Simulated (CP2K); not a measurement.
# Core excitations of 1,3,5-trifluorobenzene at the C K edge

The C K edge of one free molecule of 1,3,5-trifluorobenzene (C₆H₃F₃), computed by linear-response time-dependent DFT in CP2K (PBE with 45 % exact exchange, aug-cc-pVDZ basis) at a relaxed geometry; the core level is corrected by the GW2X method. Each line is drawn as a Gaussian of 0.6 eV full width. Dashed lines mark the ionisation thresholds.

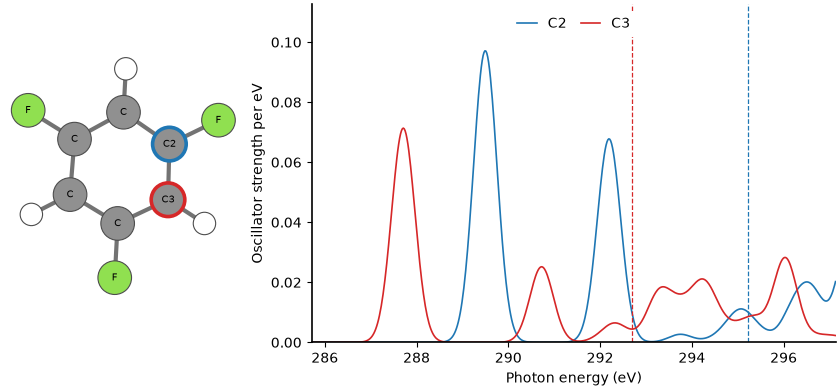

The first maxima lie at 287.7 eV for C3 (bonded to two C and H) and 289.5 eV for C2 (bonded to two C and F). The level of C2 is the deepest: its ionisation energy, 295.2 eV, exceeds that of C3 by 2.5 eV. C2 and C3 stand for several atoms each with the same bonds; the curves are for one atom. Against measured spectra such C 1s lines come out up to 2.5 eV too high, by how much varies from molecule to molecule. Vibrations aren't included. Lines above the threshold stand for a continuum and depend on the basis set.

Run time: 47 s on 2 threads of Arm Neoverse V1, shared host (CP2K, core-level spectrum, PBEh(45%), all-electron, C6H3F3, 12 atoms, basis aug-cc-pVDZ).
